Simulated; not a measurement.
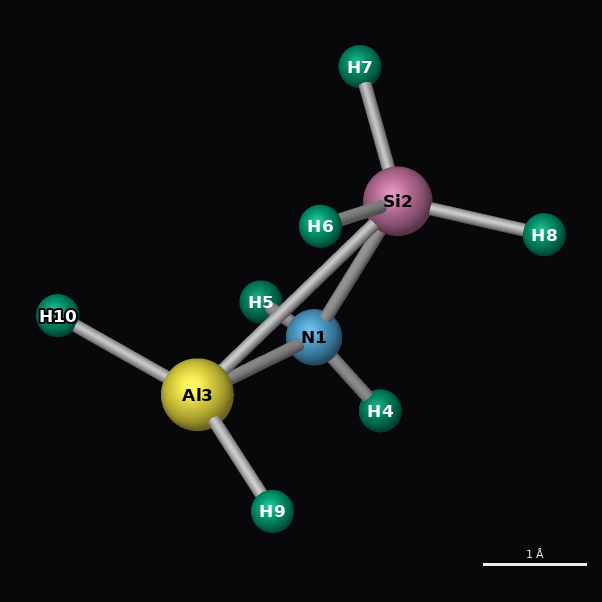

Orthographic view with a scale bar. State: charge +1, singlet. The geometry was computed by an optimisation with PBE0-D4/def2-TZVP. No frequency run is at hand to confirm it as a minimum.

Write Cartesian coordinates in Å in the frame of the picture: x to the right, y up, z towards the viewer, origin at the mean of the atomic positions.

```xyz
10
AlH7NSi
N    0.03  -0.36  -0.89
Si   0.85   0.96   0.07
Al  -1.10  -0.92   0.64
H    0.68  -1.08  -1.22
H   -0.48  -0.02  -1.70
H    0.10   0.72   1.37
H    0.48   2.27  -0.49
H    2.27   0.63   0.24
H   -0.37  -2.05   1.42
H   -2.46  -0.15   0.57
```

Cost: the PBE0-D4/def2-TZVP run behind this (10 atoms in its input) needed 21 s (wall time) on 2 threads of Arm Neoverse V2. The host was shared with other jobs. The program was a development build.
